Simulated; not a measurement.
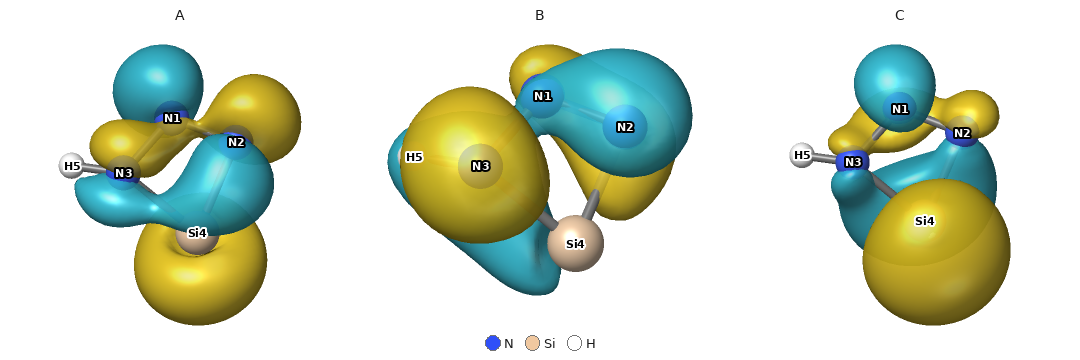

The picture shows: HN3Si. Three frontier orbitals at ±0.1 Å⁻³ᐟ² (yellow and cyan are the two phases), in no order.

Geometry: B3LYP-D3(BJ)/def2-SVP.

These are results of isolated molecule in a Gaussian basis; Kohn-Sham density functional theory, functional PBE0, not measurements.

```xyz
5

N    -0.5793    0.5478    0.0388
N     0.4428    1.2644    0.2706
N    -0.1493   -0.6140   -0.6203
Si    1.1845    0.5035   -1.2194
H    -0.9029   -1.0976   -1.1199
```

Q: Order the three orbitals by energy and name them.

A: B is the HOMO−1 (−8.16 eV). By Hirshfeld shares it lies mainly on N3 (about 50 %), N2 (about 25 %) and N1 (about 10 %). A is the HOMO (−6.49 eV). By Hirshfeld shares it lies mainly on Si4 (about 35 %), N2 (about 35 %), N1 (about 20 %) and N3 (about 10 %). C is the LUMO (−2.95 eV). It lies mainly on Si4 (about 70 %), N1 (about 20 %) and N2 (about 10 %).

Q: What is the HOMO–LUMO gap?

A: 3.54 eV between the orbital energies.

Time and hardware: the run behind this (5 atoms in its input) took 5.7 s (wall time) on one thread of Arm Neoverse V1. The command was `dft run input.yaml --threads 1 --pin off --max-ram 2610MiB --events-out events.jsonl --progress --plain --runs-dir runs`. The host was shared, so the time is rough. The program was a development build.
